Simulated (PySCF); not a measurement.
## Frequency calculation, with input and output: HfHF

HfHF, computed with RKS-based PBE0, Hf def2-TZVP with ECP60, H def2-TZVP, F def2-TZVP; non-relativistic Hamiltonian with a scalar-relativistic core potential; density fitting (PySCF 2.14.0).

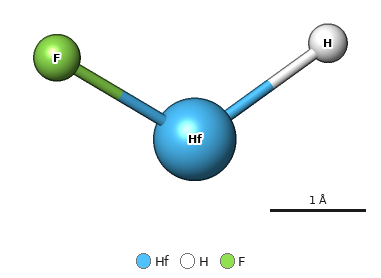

Fig. 1: The structure as given in the input (ball-and-stick view, seen at a tilt). Sticks mark near contacts. Bond lengths as drawn: F–Hf 1.87 Å and H–Hf 1.83 Å.

Input:
```python
from pyscf import gto, scf, dft
mol = gto.M(atom='''
Hf    -0.096095     0.000360    -0.148762
H      0.887998    -0.003324    -1.692016
F      0.802049    -0.003002     1.493077''',
    basis={'Hf': 'def2-TZVP', 'H': 'def2-TZVP', 'F': 'def2-TZVP'},
    ecp={'Hf': 'def2-TZVP'},
    charge=0, spin=0)
mf = dft.RKS(mol, xc='PBE0')
mf.grids.atom_grid = (75, 302)
aux = {'Hf': 'def2-universal-JKFIT', 'H': 'def2-universal-JKFIT', 'F': 'def2-universal-JKFIT'}
mf = mf.density_fit(auxbasis=aux)
mf.conv_tol = 1e-09
mf.diis_space = 10
mf.max_cycle = 60
mf.verbose = 4
mf.kernel()
```

The script is an equivalent of the set-up of the self-consistent field. The run itself was carried out by a driver, which started from the orbitals of the step before it where there was one and computed the further properties.

Hardware: 2 threads of Arm Neoverse N1, 24 GiB of memory available, shared host.

Run as:
```bash
OMP_NUM_THREADS=2 python axn.py task.json out
```

Output:
```
init E= -148.363659523837
  HOMO = -0.193360066055522  LUMO = -0.0887746250452273  gap/eV = 2.84591
cycle= 1 E= -148.363659523837  delta_E= 1.14e-13  |g|= 1.16e-06  |ddm|= 5.28e-06
  HOMO = -0.193360304225241  LUMO = -0.0887749773231764  gap/eV = 2.84591
Extra cycle  E= -148.363659523841  delta_E= -3.87e-12  |g|= 1.92e-06  |ddm|= 3.41e-06
converged SCF energy = -148.363659523841
```

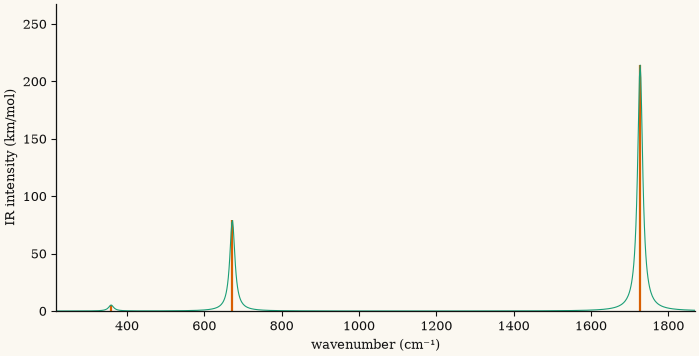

Fig. 2: Harmonic infrared spectrum, unscaled: sticks (degenerate modes added up, dark ones marked on the axis) with a Lorentzian envelope of 16 cm⁻¹ full width, scaled to the tallest stick. 3 modes from 359 to 1727 cm⁻¹, none imaginary. The strongest line is at 1727 cm⁻¹ (214 km/mol). All modes, in cm⁻¹ (km/mol): 359 (5.2), 673 (79), 1727 (214).

Results in brief:

- outcome: converged
- total energy: −148.363660 hartree
- HOMO: −5.26 eV
- LUMO: −2.42 eV
- zero-point energy: 0.006286 hartree
- dipole moment: 1.28 D
- wavenumbers, lowest and highest: 359 and 1727 cm⁻¹
- wall time: 37 s (CPU time 68 s)
- peak memory: 0.75 GiB
